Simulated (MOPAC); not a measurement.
# SiH2SF (SMILES F[SiH]S): PM3

Aim: the vertical ionisation energy of SiH2SF at PM3, from 2 runs. 

The calculation is run with MOPAC 23.2.5.

15 further runs of the same task are left out: 15 set aside as unsound or not needed.

## (1) The system as given

SiH2SF: 5 atoms, total charge 0, spin state doublet. As SMILES, `F[SiH]S`. The shape was relaxed beforehand at PM3. This is one conformer, not always the lowest.

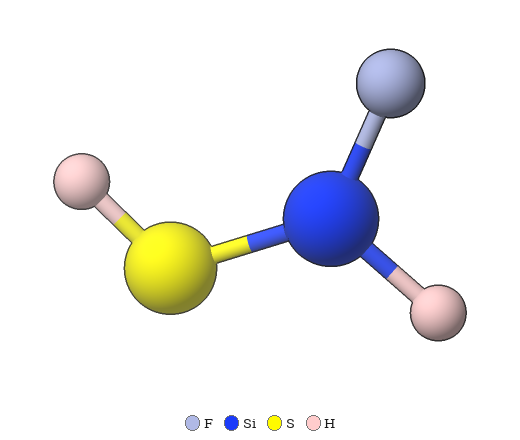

Viewed from a chosen angle; fluorine light blue, silicon blue, sulfur yellow, hydrogen pink.

## (2) Vibrational wavenumbers at PM3

File calc.mop:

```
PM3 FORCE THERMO(200,600,200) DOUBLET THREADS=1 AUX(PRECISION=6)
FH2SSi, PM3
F[SiH]S
F     -1.411159 +1    -0.401441 +1     1.035869 +1
Si    -0.334916 +1    -0.352461 +1    -0.133741 +1
S      1.216598 +1     0.534464 +1    -0.295247 +1
H     -0.830433 +1    -1.250952 +1    -1.231105 +1
H      1.589991 +1     1.299274 +1     0.695579 +1
```

On the command line:

```console
mopac calc.mop
```

calc.out:

```text
MOPAC v23.2.5
PM3 CALCULATION RESULTS
[...]
           Empirical Formula: H2 F Si S  =     5 atoms
      MOLECULAR POINT GROUP   :   Cs
[...]
 DIPOLE           X         Y         Z       TOTAL
 POINT-CHG.     1.390     0.729    -0.000     1.569
 HYBRID        -2.302    -0.549     0.000     2.366
 SUM           -0.912     0.181    -0.000     0.930
          GRADIENT NORM =   0.00966
[...]
          ZERO POINT ENERGY      11.102 KCAL/MOL
[...]
 FREQUENCY           208.40         Si2 -- S 3         +37.4% (148.8%)      0.1%
[...]
 FREQUENCY           442.38         Si2 -- H 4         +52.9% ( 84.4%)      0.0%
[...]
 FREQUENCY           815.64         Si2 -- H 4         +91.9% ( 94.2%)      2.7%
[...]
 FREQUENCY           940.98         F 1 -- Si2         +66.1% ( 98.9%)     99.4%
[...]
 FREQUENCY          1726.64         S 3 -- H 5         +99.8% (100.0%)     99.7%
[...]
 FREQUENCY          1923.54         Si2 -- H 4         +99.6% (100.0%)     99.9%
[...]
   TEMP. (K)   PARTITION FUNCTION   H.O.F.    ENTHALPY  HEAT CAPACITY ENTROPY
                                   KCAL/MOL   CAL/MOLE    CAL/K/MOL  CAL/K/MOL
 298.00  VIB.     0.2255D+01                   925.8654     7.6169     4.7231
         ROT.     0.3657D+05                   888.2803     2.9808    23.8604
         INT.     0.8248D+05                  1814.1457    10.5977    28.5835
         TRA.     0.7069D+27                  1480.4672     4.9680    39.0935
         TOT.                      -81.316    3294.6128    15.5657    67.6770
 200.00  VIB.     0.1421D+01                   319.9716     4.5960     2.2978
         ROT.     0.2011D+05                   596.1613     2.9808    22.6718
[...]
           FORCE CONSTANT IN CARTESIAN COORDINATES (Millidynes/A)
    ATOM   CHEMICAL       X               Y               Z
   NUMBER   SYMBOL  FORCE CONSTANT  FORCE CONSTANT  FORCE CONSTANT
      1       F        5.861511        0.381062        0.144645
      2      Si        7.168738        4.204741        0.945991
      3       S        1.974939        3.297433        0.422106
      4       H        0.553313        1.935801        0.119575
      5       H        0.302095        1.587227        0.152189
[...]
 * JOB ENDED NORMALLY *
[...]
```

Run time: 0.1 s. Hardware: 1 thread of Arm Neoverse N1, shared host.

## (3) The singlet cation: the energy at PM3

File mol.mop:

```
charge=1 disp 1scf singlet pm3 aux(precision=9) threads=1
FH2SSi

F     -1.411159 1    -0.401441 1     1.035869 1
Si    -0.334916 1    -0.352461 1    -0.133741 1
S      1.216598 1     0.534464 1    -0.295247 1
H     -0.830433 1    -1.250952 1    -1.231105 1
H      1.589991 1     1.299274 1     0.695579 1
```

On the command line:

```console
mopac mol.mop
```

mol.out (excerpt; [...] marks lines left out):

```text
MOPAC v23.2.5
PM3 CALCULATION RESULTS
[...]
           Empirical Formula: H2 F Si S  =     5 atoms
      MOLECULAR POINT GROUP   :   Cs
[...]
     SCF FIELD WAS ACHIEVED
[...]
                              SUM =        102.22339 KCAL/MOL = FINAL HEAT OF FORMATION
          TOTAL ENERGY            =       -723.39041 EV
          ELECTRONIC ENERGY       =      -1371.24425 EV
          CORE-CORE REPULSION     =        647.85384 EV
          COSMO AREA              =        101.34 SQUARE ANGSTROMS
          COSMO VOLUME            =         89.10 CUBIC ANGSTROMS
          IONIZATION POTENTIAL    =         16.259608 EV
          HOMO LUMO ENERGIES (EV) =        -16.260 -7.768
          NO. OF FILLED LEVELS    =          9
          MOLECULAR WEIGHT        =         81.1597         POINT GROUP:  Cs
[...]
                             CARTESIAN COORDINATES
   1    F       -1.411159000    -0.401441000     1.035869000
   2   Si       -0.334916000    -0.352461000    -0.133741000
   3    S        1.216598000     0.534464000    -0.295247000
   4    H       -0.830433000    -1.250952000    -1.231105000
   5    H        1.589991000     1.299274000     0.695579000
           Empirical Formula: H2 F Si S  =     5 atoms
      MOLECULAR POINT GROUP   :   Cs
[...]
              NET ATOMIC CHARGES AND DIPOLE CONTRIBUTIONS
  ATOM NO.   TYPE          CHARGE      No. of ELECS.   s-Pop       p-Pop
    1          F          -0.244818        7.2448     1.60240     5.64242
    2         Si           1.152073        2.8479     0.91112     1.93680
    3          S           0.113489        5.8865     1.84739     4.03912
    4          H          -0.084296        1.0843     1.08430
    5          H           0.063552        0.9364     0.93645
 DIPOLE           X         Y         Z       TOTAL
 POINT-CHG.     1.081    -0.264    -1.759     2.081
 HYBRID        -0.490     0.631     1.752     1.926
 SUM            0.591     0.367    -0.006     0.696
[...]
 * JOB ENDED NORMALLY *
[...]
```

Wall time 0.04 s (1 thread of Arm Neoverse N1, shared host).

## (4) What came out

Level: PM3.

| quantity | value |
| --- | --- |
| run 2, PM3: heat of formation | -81.3 kcal/mol |
| run 2, PM3: lowest harmonic wavenumber | 208 cm⁻¹ |
| run 2, PM3: highest harmonic wavenumber | 1924 cm⁻¹ |
| run 2, PM3: zero-point energy | 46.4 kJ/mol |
| singlet cation: total energy | -26.58411 Eh |
| singlet cation: HOMO energy | -16.26 eV |
| singlet cation: LUMO energy | -7.77 eV |
| singlet cation: HOMO–LUMO gap | 8.49 eV |
| singlet cation: heat of formation | 102.2 kcal/mol |
| vertical ionisation energy (to the singlet cation) | 7.959 eV |

Removing an electron at fixed nuclei costs 7.96 eV (768 kJ/mol). Only the singlet of the ionised species was computed; a triplet could lie lower. All 9 modes (run 2, PM3) are real, so the shape is a minimum at this level.
